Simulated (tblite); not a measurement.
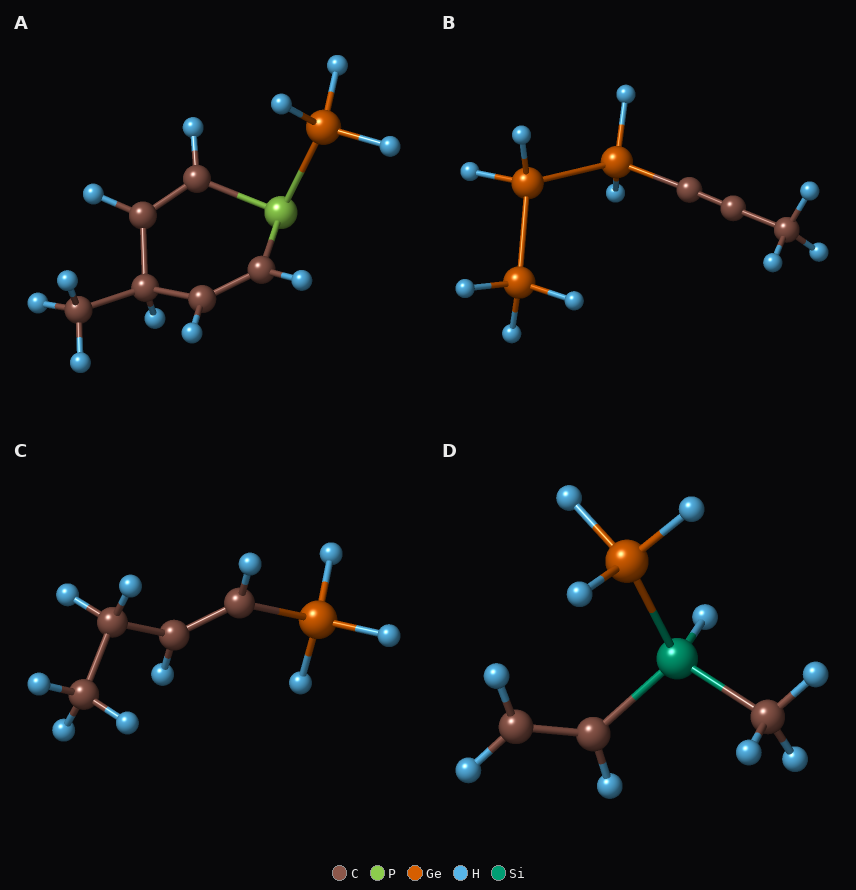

Source: calculation with tblite.

Q: Match each picture to its SMILES.
(1) CC/C=[CH]/[GeH3]
(2) C=C[Si@H](C)[GeH3]
(3) CC1C=C[P]([GeH3])C=C1
(4) CC#[C][GeH2][GeH2][GeH3]

A: A is (3), B is (4), C is (1), D is (2).

Timing: 4 timed runs behind this (inputs of 15 to 19 atoms) needed 0.3 to 0.86 s of wall time each, on one thread of Arm Neoverse V2 or Intel Xeon Platinum 8488C. The hosts were shared with other jobs.
